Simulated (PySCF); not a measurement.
## Single-point calculation of C$_{2}$H$_{8}$GaN

The run: single-point calculation of C$_{2}$H$_{8}$GaN (GaH2(NMe2)), SMILES [H][Ga]([H])[N](C)C. Method and program: BHandHLYP/STO-3G single-point energy, gas phase (PySCF 2.14.0).

The run did not end well. The geometry comes from this level: PBE0-D3(BJ)/def2-SVP.

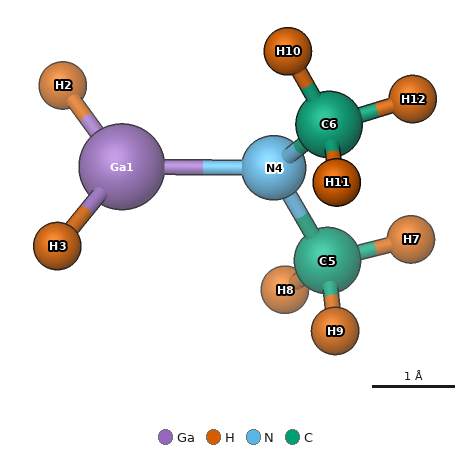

*The structure (ball-and-stick view, seen at a tilt; atoms are numbered from 1 in the order of the input). Sticks mark near contacts.*

Bond lengths as drawn: C–H 1.10 to 1.11 Å, C–N 1.44 Å, Ga–H 1.57 to 1.58 Å and Ga–N 1.87 Å.

**Input**
```
{"job": {"kind": "sp", "xc": "BHandHLYP", "basis": "STO-3G", "pop": false}, "charge": 0, "multiplicity": 1}
Ga     0.971999     1.581041     0.025424
H      0.609165     2.952038    -0.649121
H      2.299429     1.378125     0.859210
N     -0.225138     0.160578    -0.185120
C     -0.977542    -0.259081     0.966691
C      0.163686    -0.935331    -1.031831
H     -1.905897    -0.782023     0.662054
H     -1.296704     0.606623     1.573141
H     -0.429723    -0.952278     1.644984
H      0.699412    -0.577487    -1.928435
H      0.817794    -1.688843    -0.535983
H     -0.726481    -1.483362    -1.401014
```

The first line tells a small driver script what to run in PySCF; the rest is the geometry in Å.

Launch command:
```bash
OMP_NUM_THREADS=1 python <driver script> task.json out
```

**Output**
```
coarse grid: 42672 points
cycle   1  E = -2036.0770030105  dE = -1.870e+00  |g| = 5.646e-01  |ddm| = 3.988e+00
cycle   2  E = -2034.1685987424  dE =  1.908e+00  |g| = 2.514e+00  |ddm| = 4.158e+00
cycle   3  E = -2036.2029774745  dE = -2.034e+00  |g| = 2.788e-01  |ddm| = 3.692e+00
cycle   4  E = -2036.2315199661  dE = -2.854e-02  |g| = 5.935e-02  |ddm| = 5.520e-01
cycle   5  E = -2036.2331764549  dE = -1.656e-03  |g| = 1.007e-02  |ddm| = 1.209e-01
cycle   6  E = -2036.2333945309  dE = -2.181e-04  |g| = 6.113e-03  |ddm| = 5.607e-02
cycle   7  E = -2036.2335917347  dE = -1.972e-04  |g| = 6.232e-03  |ddm| = 5.871e-02
cycle   8  E = -2036.2337513976  dE = -1.597e-04  |g| = 6.771e-03  |ddm| = 4.619e-02
cycle   9  E = -2036.2337211764  dE =  3.022e-05  |g| = 6.723e-03  |ddm| = 8.572e-03
cycle  10  E = -2036.2331618095  dE =  5.594e-04  |g| = 1.027e-02  |ddm| = 1.732e-01
cycle  11  E = -2036.2329986012  dE =  1.632e-04  |g| = 1.189e-02  |ddm| = 5.864e-02
...
cycle 183  E = -2036.2318088029  dE =  5.624e-05  |g| = 5.370e-03  |ddm| = 4.572e-02
cycle 184  E = -2036.2318465730  dE = -3.777e-05  |g| = 2.124e-03  |ddm| = 2.735e-02
cycle 185  E = -2036.2318705484  dE = -2.398e-05  |g| = 2.190e-03  |ddm| = 2.054e-02
cycle 186  E = -2036.2318490124  dE =  2.154e-05  |g| = 2.751e-03  |ddm| = 1.902e-02
cycle 187  E = -2036.2318484952  dE =  5.172e-07  |g| = 2.255e-03  |ddm| = 4.186e-03
cycle 188  E = -2036.2318730308  dE = -2.454e-05  |g| = 2.208e-03  |ddm| = 2.018e-02
cycle 189  E = -2036.2318909625  dE = -1.793e-05  |g| = 2.294e-03  |ddm| = 1.623e-02
cycle 190  E = -2036.2318847249  dE =  6.238e-06  |g| = 2.938e-03  |ddm| = 8.113e-03
```

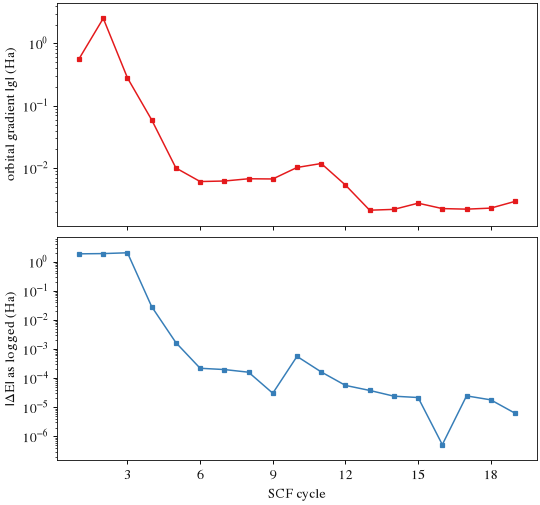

*Convergence of the self-consistent field: orbital gradient |g| and size of the energy change against the SCF cycle.*

All cycles printed in the log are drawn one after another.

```
not converged; second-order solver
second-order solver failed: KeyError
SCF not converged, last energy = -2036.2318847249
```

**What the run reported**

```tsv
quantity	value
outcome	not converged
total energy	−2036.231885 hartree
HOMO	−3.14 eV
LUMO	9.51 eV
dipole moment	0.73 D
hardware	1 CPU thread, shared host
wall time	8.2 s
peak memory	0.57 GiB
```

Some settings of this run were drawn to be unusual or wrong. The run did not converge. At least one of its steps failed, so the values that rest on that step are not results.

Hardware used: one thread of AMD EPYC 9R45. The machine was shared with other jobs.
